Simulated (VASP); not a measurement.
# SnSe monolayer and its bilayer

Aim: relax SnSe monolayer, place its levels against the vacuum, then find how two sheets stack and bind.

Method: PBE with D3(BJ); plane waves and PAW (Sn, Se), in the first sound run; inputs show where later runs differ, in VASP 6.6.1.

### 1. Set-up

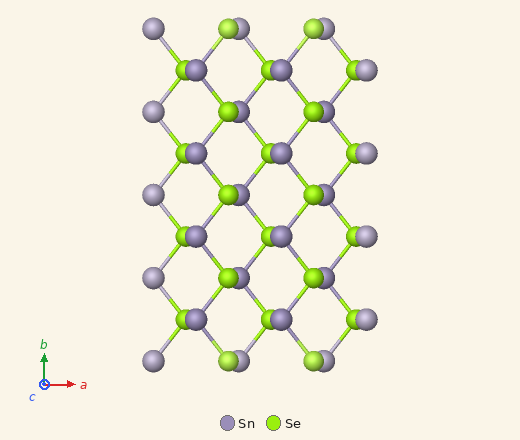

The starting structure, seen from above (tin purple, selenium green). 2×3×1 cells are drawn. Some periodic images of atoms are drawn too.

The cell holds 4 atoms: 2 Sn and 2 Se. Its edges and angles: a = 4.400 Å, b = 4.290 Å, c = 22.000 Å, α = 90.0°, β = 90.0°, γ = 90.0°. Vacuum lies along c.

### 2. Relaxing the monolayer

The sheet's cell relaxes in its plane with the atoms, while the vacuum is kept.

Input file INCAR:

```
SYSTEM = SnSe
PREC = Normal
ENCUT = 350
EDIFF = 1E-06
NELM = 120
ISMEAR = 0
SIGMA = 0.03
LREAL = .FALSE.
ALGO = Normal
GGA = PE
IVDW = 12
NBANDS = 16
LORBIT = 11
LWAVE = .FALSE.
LCHARG = .FALSE.
KPAR = 4
IBRION = 2
NSW = 50
ISIF = 3
EDIFFG = -0.015
POTIM = 0.4
IDIPOL = 3
LDIPOL = .TRUE.
DIPOL = 0.5 0.5 0.5
LATTICE_CONSTRAINTS = .TRUE. .TRUE. .FALSE.
```

Input file POSCAR:

```
SnSe
1.0
    4.4000000000      0.0000000000      0.0000000000
    0.0000000000      4.2900000000      0.0000000000
    0.0000000000      0.0000000000     22.0000000000
Sn Se
2 2
Direct
    0.1200000000      0.0000000000      0.5659090909
    0.6200000000      0.5000000000      0.4340909091
    0.5000000000      0.5000000000      0.5568181818
    0.0000000000      0.0000000000      0.4431818182
```

Input file KPOINTS:

```
Automatic mesh
0
Gamma
7 7 1
0 0 0
```

The projector-augmented-wave data sets are Sn and Se (PBE family, release 64).

Started as:

```bash
$ mpirun -np 4 vasp_std
```

The log of the run:

```text
[banner, memory and clock lines left out]
running    4 mpi-ranks, on    1 nodes
 distrk:  each k-point on    1 cores,    4 groups
 distr:  one band on    1 cores,    1 groups

 POSCAR found type information on POSCAR SnSe
 POSCAR found :  2 types and       4 ions
 LDA part: xc-table for (Slater+PW92), standard interpolation
 POSCAR, INCAR and KPOINTS ok, starting setup
 FFT: planning ... GRIDC
 FFT: planning ... GRID_SOFT
 FFT: planning ... GRID
 WAVECAR not read
 entering main loop
       N       E                     dE             d eps       ncg     rms          rms(c)
DAV:   1     0.122210286276E+03    0.12221E+03   -0.47862E+03   512   0.620E+02
DAV:   2     0.136484087621E+01   -0.12085E+03   -0.11513E+03   768   0.128E+02
DAV:   3    -0.161325743990E+02   -0.17497E+02   -0.17342E+02   688   0.591E+01
DAV:   4    -0.166096803147E+02   -0.47711E+00   -0.47526E+00   656   0.120E+01
DAV:   5    -0.166190276719E+02   -0.93474E-02   -0.93396E-02   672   0.154E+00    0.490E+00
DAV:   6    -0.161491829505E+02    0.46984E+00   -0.88908E-01   672   0.422E+00    0.302E+00
DAV:   7    -0.161121129191E+02    0.37070E-01   -0.31326E-01   736   0.248E+00    0.105E+00
DAV:   8    -0.161012653963E+02    0.10848E-01   -0.38056E-02   712   0.920E-01    0.202E-01
DAV:   9    -0.160982478324E+02    0.30176E-02   -0.62464E-03   752   0.409E-01    0.888E-02
DAV:  10    -0.160968822316E+02    0.13656E-02   -0.13664E-03   688   0.158E-01    0.471E-02
DAV:  11    -0.160963772844E+02    0.50495E-03   -0.94371E-04   720   0.120E-01    0.346E-02
DAV:  12    -0.160972921083E+02   -0.91482E-03   -0.25709E-04   552   0.816E-02    0.182E-02
DAV:  13    -0.160977620804E+02   -0.46997E-03   -0.45891E-05   672   0.383E-02    0.156E-02
DAV:  14    -0.160980739077E+02   -0.31183E-03   -0.36064E-05   680   0.259E-02    0.407E-03
DAV:  15    -0.160982311574E+02   -0.15725E-03   -0.47226E-06   720   0.105E-02    0.308E-03
DAV:  16    -0.160983036120E+02   -0.72455E-04   -0.21906E-06   624   0.518E-03    0.194E-03
DAV:  17    -0.160983228901E+02   -0.19278E-04   -0.67145E-07   592   0.318E-03    0.557E-04
DAV:  18    -0.160983292699E+02   -0.63798E-05   -0.20488E-07   496   0.170E-03    0.441E-04
DAV:  19    -0.160983327546E+02   -0.34847E-05   -0.19809E-07   520   0.138E-03    0.196E-04
DAV:  20    -0.160983340109E+02   -0.12562E-05   -0.43474E-08   560   0.581E-04    0.104E-04
DAV:  21    -0.160983352840E+02   -0.12731E-05   -0.27854E-08   520   0.426E-04    0.137E-04
DAV:  22    -0.160983355971E+02   -0.31312E-06   -0.27180E-09   480   0.201E-04
   1 F= -.17061283E+02 E0= -.17061283E+02  d E =-.170613E+02
 curvature:   0.00 expect dE= 0.000E+00 dE for cont linesearch  0.000E+00
 trial: gam= 0.00000 g(F)=  0.709E-01 g(S)=  0.105E+00 ort = 0.000E+00 (trialstep = 0.100E+01)
 search vector abs. value=  0.176E+00
 bond charge predicted
       N       E                     dE             d eps       ncg     rms          rms(c)
DAV:   1    -0.163192145122E+02   -0.22088E+00   -0.47739E+00   624   0.113E+01    0.177E+00
DAV:   2    -0.162185594362E+02    0.10066E+00   -0.33423E-01   616   0.298E+00    0.775E-01
DAV:   3    -0.162004298720E+02    0.18130E-01   -0.71006E-02   712   0.125E+00    0.262E-01
DAV:   4    -0.161974682218E+02    0.29617E-02   -0.38485E-03   624   0.340E-01    0.140E-01
DAV:   5    -0.161967699176E+02    0.69830E-03   -0.18828E-03   608   0.220E-01    0.685E-02
DAV:   6    -0.161968152319E+02   -0.45314E-04   -0.96752E-05   728   0.519E-02    0.297E-02
DAV:   7    -0.161968154886E+02   -0.25666E-06   -0.48927E-05   680   0.386E-02    0.537E-03
DAV:   8    -0.161968184948E+02   -0.30062E-05   -0.49018E-06   736   0.107E-02    0.336E-03
DAV:   9    -0.161968202260E+02   -0.17312E-05   -0.81035E-07   560   0.426E-03    0.767E-04
DAV:  10    -0.161968202032E+02    0.22724E-07   -0.36577E-07   576   0.260E-03
   2 F= -.17143649E+02 E0= -.17143649E+02  d E =-.823656E-01
[... from here on, the cycles between the ionic steps are left out ...]
   3 F= -.17143800E+02 E0= -.17143800E+02  d E =-.825166E-01
   4 F= -.17166786E+02 E0= -.17166786E+02  d E =-.229862E-01
   5 F= -.17195025E+02 E0= -.17195025E+02  d E =-.512256E-01
   6 F= -.17195654E+02 E0= -.17195654E+02  d E =-.518545E-01
   7 F= -.17197685E+02 E0= -.17197685E+02  d E =-.203145E-02
   8 F= -.17197696E+02 E0= -.17197696E+02  d E =-.204194E-02
   9 F= -.17198973E+02 E0= -.17198973E+02  d E =-.127675E-02
  10 F= -.17199122E+02 E0= -.17199122E+02  d E =-.142576E-02
  11 F= -.17199563E+02 E0= -.17199563E+02  d E =-.441115E-03
  12 F= -.17199907E+02 E0= -.17199907E+02  d E =-.785316E-03
  13 F= -.17200173E+02 E0= -.17200173E+02  d E =-.266167E-03
  14 F= -.17200264E+02 E0= -.17200264E+02  d E =-.356754E-03
  15 F= -.17200270E+02 E0= -.17200270E+02  d E =-.363012E-03
  16 F= -.17200390E+02 E0= -.17200390E+02  d E =-.120089E-03
  17 F= -.17200523E+02 E0= -.17200523E+02  d E =-.253116E-03
  18 F= -.17200604E+02 E0= -.17200604E+02  d E =-.811166E-04
  19 F= -.17200654E+02 E0= -.17200654E+02  d E =-.131079E-03
  20 F= -.17200700E+02 E0= -.17200700E+02  d E =-.457462E-04
  21 F= -.17200776E+02 E0= -.17200776E+02  d E =-.121317E-03
  22 F= -.17200783E+02 E0= -.17200783E+02  d E =-.129222E-03
 curvature:  -5.62 expect dE=-0.213E-03 dE for cont linesearch -0.264E-06
 trial: gam= 0.03967 g(F)=  0.308E-04 g(S)=  0.699E-05 ort = 0.559E-05 (trialstep = 0.760E+00)
 search vector abs. value=  0.393E-04
 bond charge predicted
       N       E                     dE             d eps       ncg     rms          rms(c)
DAV:   1    -0.162533057759E+02   -0.19007E-04   -0.58972E-04   528   0.126E-01    0.938E-03
DAV:   2    -0.162533080264E+02   -0.22505E-05   -0.32928E-05   680   0.296E-02    0.345E-03
DAV:   3    -0.162533077457E+02    0.28070E-06   -0.48299E-07   376   0.440E-03
  23 F= -.17200810E+02 E0= -.17200810E+02  d E =-.263435E-04
 ZBRENT: can't locate minimum, use default step
 trial-energy change:   -0.000026  1 .order   -0.000027   -0.000029   -0.000025
 step:   3.0410(harm=  5.0119)  dis= 0.00187  next Energy=   -17.200879 (dE=-0.953E-04)
 reached required accuracy - stopping structural energy minimisation
```

It took 1.7 min on 4 MPI ranks of AMD EPYC 9R14 (Zen 4), shared host; peak memory 0.92 GiB; 6.6 min of CPU time.

Lines that name or quote the potential files are left out of all logs, and their timing lines are given in words.

OUTCAR, selected parts (step 2):

```text
ion  position               nearest neighbor table
   1  0.120  0.000  0.566-   3 2.73   3 2.73   4 2.75
   2  0.620  0.500  0.434-   4 2.73   4 2.73   3 2.75
   3  0.500  0.500  0.557-   1 2.73   1 2.73   2 2.75
   4  0.000  0.000  0.443-   2 2.73   2 2.73   1 2.75

  LATTYP: Found a simple orthorhombic cell.
 ALAT       =     4.2900000000
 B/A-ratio  =     1.0256410256
 C/A-ratio  =     5.1282051282

 Subroutine GETGRP returns: Found  4 space group operations
 (whereof  2 operations were pure point group operations)

The static configuration has the point symmetry C_1h.
 The point group associated with its full space group is C_2v.

 Found     16 irreducible k-points:

   k-points           NKPTS =     16   k-points in BZ     NKDIM =     16   number of bands    NBANDS=     16

   dimension x,y,z NGX =    20 NGY =   20 NGZ =  108
   dimension x,y,z NGXF=    40 NGYF=   40 NGZF=  216

   ENCUT  =  350.0 eV  25.72 Ry    5.07 a.u.   6.71  6.54 33.56*2*pi/ulx,y,z

   NELECT =      20.0000    total number of electrons

 k-points in reciprocal lattice and weights: Automatic mesh
   0.00000000  0.00000000  0.00000000       0.020
   0.14285714  0.00000000  0.00000000       0.041
   0.28571429  0.00000000  0.00000000       0.041
   0.42857143  0.00000000  0.00000000       0.041
   0.00000000  0.14285714  0.00000000       0.041
   0.14285714  0.14285714  0.00000000       0.082
   0.28571429  0.14285714  0.00000000       0.082
   0.42857143  0.14285714  0.00000000       0.082
   0.00000000  0.28571429  0.00000000       0.041
[...]
0.28571429  0.42857143  0.00000000       0.082
   0.42857143  0.42857143  0.00000000       0.082

 Edisp (eV)   -0.94750

 dipolmoment           0.000000      0.000000      0.000000 electrons x Angstroem

 average (electrostatic) potential at core
       1 -51.4978       2 -51.4978       3 -60.1846       4 -60.1846

 E-fermi :  -2.2064

 k-point     1 :       0.0000    0.0000    0.0000
  band No.  band energies     occupation
    ...
      6      -5.3077      2.00000
      7      -5.1953      2.00000
      8      -3.9922      2.00000
      9      -3.9900      2.00000
     10      -2.6726      2.00000
     11      -0.8454      0.00000
     12       0.8328      0.00000
     13       1.2588      0.00000
     14       1.5372      0.00000
     15       1.7845      0.00000
    ...

 k-point     2 :       0.1429    0.0000    0.0000
  band No.  band energies     occupation
    ...
      6      -5.0718      2.00000
      7      -5.0340      2.00000
      8      -3.9245      2.00000
      9      -3.5934      2.00000
     10      -2.8112      2.00000
     11      -0.7266      0.00000
     12       0.5887      0.00000
     13       0.9458      0.00000
     14       1.2429      0.00000
     15       1.6529      0.00000
    ...

 k-point     3 :       0.2857    0.0000    0.0000
  band No.  band energies     occupation
    ...
      6      -4.7260      2.00000
      7      -4.4832      2.00000
      8      -3.8075      2.00000
      9      -3.1397      2.00000
     10      -2.7855      2.00000
     11      -0.5855      0.00000
     12      -0.3472      0.00000
     13       0.3769      0.00000
     14       0.6098      0.00000
     15       1.3503      0.00000
    ...

 Edisp (eV)   -0.94750

  Total      -0.01730     0.01712     0.01892     0.00000     0.00000     0.00000
  in kB      -0.06573     0.06506     0.07187     0.00000     0.00000     0.00000
  external pressure =        0.02 kB  Pullay stress =        0.00 kB

  energy-cutoff  :      350.00
  volume of cell :      421.69
      direct lattice vectors                 reciprocal lattice vectors
     4.489972493  0.000000000  0.000000000     0.222718514  0.000000000  0.000000000
     0.000000000  4.268968899  0.000000000     0.000000000  0.234248603  0.000000000
     0.000000000  0.000000000 22.000000000     0.000000000  0.000000000  0.045454545

 POSITION                                       TOTAL-FORCE (eV/Angst)
 -----------------------------------------------------------------------------------
      0.43275      0.00000     12.43513         0.009277      0.000000      0.001666
      2.67774      2.13448      9.56487         0.009277      0.000000     -0.001666
      2.35103      2.13448     12.26961        -0.009277      0.000000      0.010664
      0.10604      0.00000      9.73039        -0.009277      0.000000     -0.010664
 -----------------------------------------------------------------------------------
    total drift:                                0.000566      0.000000     -0.000003

  FREE ENERGIE OF THE ION-ELECTRON SYSTEM (eV)
  ---------------------------------------------------
  free  energy   TOTEN  =       -17.2008098250 eV

  energy  without entropy=      -17.2008098250  energy(sigma->0) =      -17.20080982

 reached required accuracy - stopping structural energy minimisation

 vacuum level on the upper side and lower side of the slab         1.992         1.992

 total charge
# of ion       s       p       d       tot
------------------------------------------
    1        1.604   1.046   0.111   2.761
    2        1.604   1.046   0.111   2.761
    3        1.470   2.320   0.020   3.810
    4        1.470   2.320   0.020   3.810
--------------------------------------------------
tot          6.147   6.733   0.263  13.143

[... 3 further parts left out ...]
```

CONTCAR:

```
SnSe
   1.00000000000000
     4.4899724930114315    0.0000000000000000    0.0000000000000000
     0.0000000000000000    4.2689688994857731    0.0000000000000000
     0.0000000000000000    0.0000000000000000   22.0000000000000000
  Sn              Se
     2     2
Direct
     0.0963822205898827    0.0000000000000000    0.5652329922866306
     0.5963822205898830    0.5000000000000000    0.4347670077133695
     0.5236177794101144    0.5000000000000000    0.5577094421321385
     0.0236177794101147    0.0000000000000000    0.4422905578678618
```

The gap is read on the k-mesh alone, so it is an upper bound where the band edges lie off the mesh. The data set Sn keeps the semicore shell frozen, which is cheaper and a little less accurate. The run keeps the 4 symmetry operations of its start, so it cannot find a distortion of lower symmetry.

The steps of the relaxation (22 of 23):

| step | energy less that of the first step (eV) | largest force (eV/Å) | pressure (GPa) | volume (Å³) |
| --- | --- | --- | --- | --- |
| 1 | 0.0000 | 0.6883 | 0.65 | 415.27 |
| 2 | -0.0824 | 0.2819 | -0.26 | 434.01 |
| 3 | -0.0825 | 0.2924 | -0.23 | 433.18 |
| 4 | -0.1055 | 0.2224 | -0.15 | 430.45 |
| 5 | -0.1337 | 0.1104 | 0.07 | 423.76 |
| 6 | -0.1344 | 0.1136 | 0.11 | 422.55 |
| 7 | -0.1364 | 0.0567 | -0.02 | 423.98 |
| 8 | -0.1364 | 0.0529 | -0.03 | 424.09 |
| 9 | -0.1377 | 0.0219 | 0.00 | 422.18 |
| 10 | -0.1378 | 0.0223 | 0.01 | 421.33 |
| 11 | -0.1383 | 0.0318 | -0.01 | 421.58 |
| 13 | -0.1389 | 0.0395 | -0.03 | 421.54 |
| 14 | -0.1390 | 0.0314 | -0.01 | 421.12 |
| 15 | -0.1390 | 0.0289 | 0.00 | 420.99 |
| 16 | -0.1391 | 0.0227 | 0.00 | 421.20 |
| 17 | -0.1392 | 0.0181 | -0.01 | 421.78 |
| 18 | -0.1393 | 0.0203 | 0.00 | 421.57 |
| 19 | -0.1394 | 0.0238 | 0.03 | 421.16 |
| 20 | -0.1394 | 0.0217 | 0.02 | 421.25 |
| 21 | -0.1395 | 0.0176 | 0.01 | 421.53 |
| 22 | -0.1395 | 0.0167 | 0.01 | 421.65 |
| 23 | -0.1395 | 0.0141 | 0.00 | 421.69 |

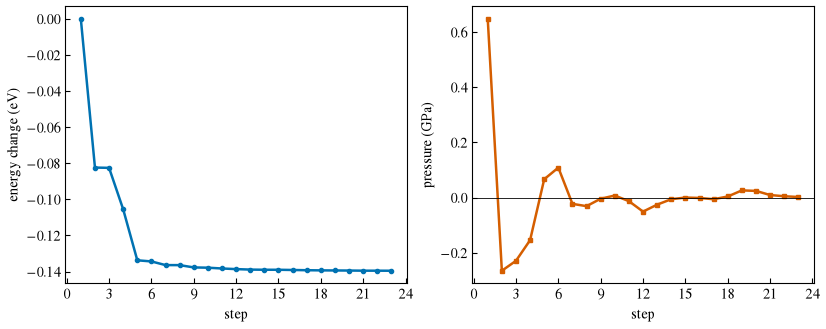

Energy and pressure along the relaxation.

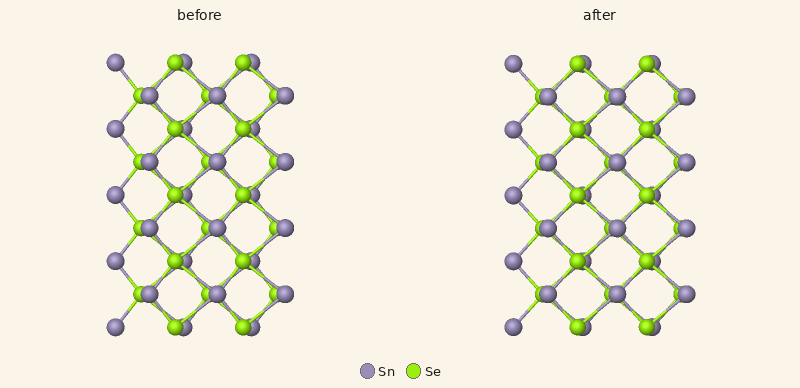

Before and after, at one scale.

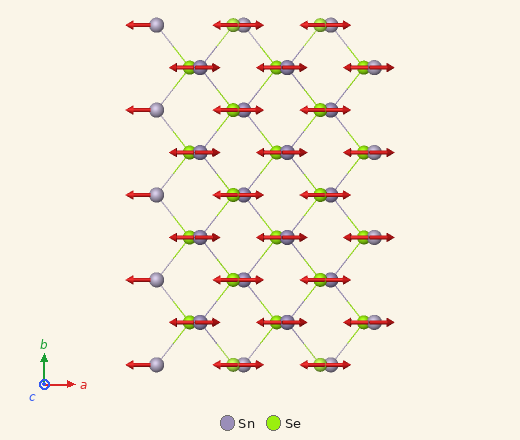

Displacements in the relaxation, exaggerated, measured against the changing cell; the longest in the cell stands for 0.11 Å. 2×3×1 cells are drawn. Some periodic images of atoms are drawn too.

| cell as run | before | after | change |
| --- | --- | --- | --- |
| a (Å) | 4.400 | 4.490 | +2.0 % |
| b (Å) | 4.290 | 4.269 | -0.5 % |

The atoms that moved most (Å, along periodic axes as changes of fractional coordinates times the final cell, across vacuum about the mean position):

| atom | dx | dy | dz | length |
| --- | --- | --- | --- | --- |
| Se3 | 0.106 | 0.000 | 0.020 | 0.108 |
| Se4 | 0.106 | 0.000 | -0.020 | 0.108 |
| Sn2 | -0.106 | 0.000 | 0.015 | 0.107 |
| Sn1 | -0.106 | 0.000 | -0.015 | 0.107 |

Final coordinates:

```xyz
4
Lattice="4.4900 0.0000 0.0000 0.0000 4.2690 0.0000 0.0000 0.0000 22.0000" Properties=species:S:1:pos:R:3
Sn    0.4328    0.0000   12.4351
Sn    2.6777    2.1345    9.5649
Se    2.3510    2.1345   12.2696
Se    0.1060    0.0000    9.7304
```

Numbers from this step:

| Item | Value |
| --- | --- |
| electronic cycles | 141 |
| electrons | 20 |
| free energy (TOTEN) | -17.20 eV |
| Fermi energy | -2.206 eV |
| metallic | no |
| dipole moment | 0, 0, 0 e·Å |
| gap on the k-mesh | 1.162 eV |
| least direct gap on the k-mesh | 1.227 eV |

The run ended after 23 ionic steps, 0.140 eV below its first step, once forces and stress met EDIFFG = -0.015.

[end of part 1 of 7]

[Lines on the potential files, build, host, timing and source positions are cut from VASP's logs without a mark.]

[Logs are printed without paths, hosts, clocks, repeated set-up lines and the standing remarks that a program may print on its own settings, such as how far it seeks lower states.]

[Hosts, paths, dates, database ids (printed as entryN), source tags and the programs' standing remarks are cut or masked in the printed files.]

[Runs that stopped without an error message from VASP are left out.]

[In band tables of VASP the shares of atoms and orbitals are scaled to a sum of 1 inside the atoms' spheres.]
